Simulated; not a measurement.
# Run report: Cs, single-point calculation

- system: Cs (1 atom in the cell)
- method: DFT, LDA, all-electron LAPW

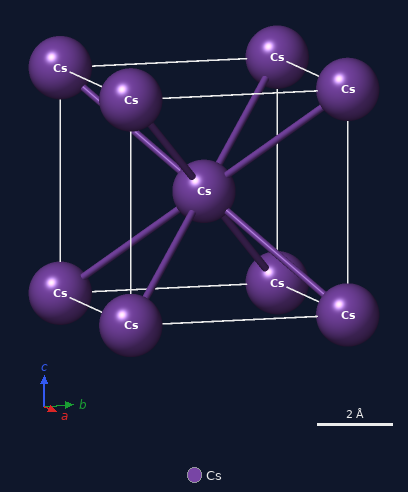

**Figure 1.** The structure (ball-and-stick view of the cell 2 times as large as that of the calculation, set on its symmetry axes, seen slightly off an axis). Near neighbours in the crystal (not all of them lie inside the picture): Cs has 8 Cs at 5.32 Å.

## The input
```yaml
crystal:
  lattice:
    - [-3.0730367906, 3.0730367906, 3.0730367906]
    - [3.0730367906, -3.0730367906, 3.0730367906]
    - [3.0730367906, 3.0730367906, -3.0730367906]
  atoms:
    - { symbol: Cs, position: [0.0, 0.0, 0.0] }
kpoints:
  mp_grid: { grid: [13, 13, 13], kspacing: 0.3 }
  band_path:
    path:
      - [0.0, 0.0, 0.0]
      - [0.5, -0.5, 0.5]
      - [0.0, 0.0, 0.5]
      - [0.0, 0.0, 0.0]
      - [0.25, 0.25, 0.25]
      - [0.5, -0.5, 0.5]
      - [0.25, 0.25, 0.25]
      - [0.0, 0.0, 0.5]
    npoints: 5
scf:
  occupations: { method: fermi_dirac, width: 0.08 }
  max_iter: 80
hamiltonian:
  xc: lda
  pseudopotentials: { kind: all_electron, lapw: { basis_error: 0.00025 } }
output:
  forces: true
  stress: true
  eigenvalues: true
```

Run on 1 thread of Arm Neoverse V1, 24 GiB of memory available, shared host.

Launch command:
```bash
dft run input.yaml --threads 1 --pin off --max-ram 2048MiB --backend cpu --events-out ev --progress --plain --runs-dir out
```

## Output
```
Error: invalid value for `kpoints.mp_grid.kspacing`: mutually exclusive with `grid` — set one or the other
```

## What the run reported

```tsv
quantity	value
outcome	refused by the program
space group (tolerance 0.01 Å)	Im-3m (229)
```

## What went wrong

The input was spoiled on purpose: a mesh with a zero or a mesh and a spacing (`kpoints.mp_grid.kspacing`). The program refused the input: “invalid value for `kpoints.mp_grid.kspacing`: mutually exclusive with `grid` — set one or the other”

The run behind this lasted 0.13 s of wall time on one thread of Arm Neoverse V1. The machine was shared, so the time is rough. The program was a development build.
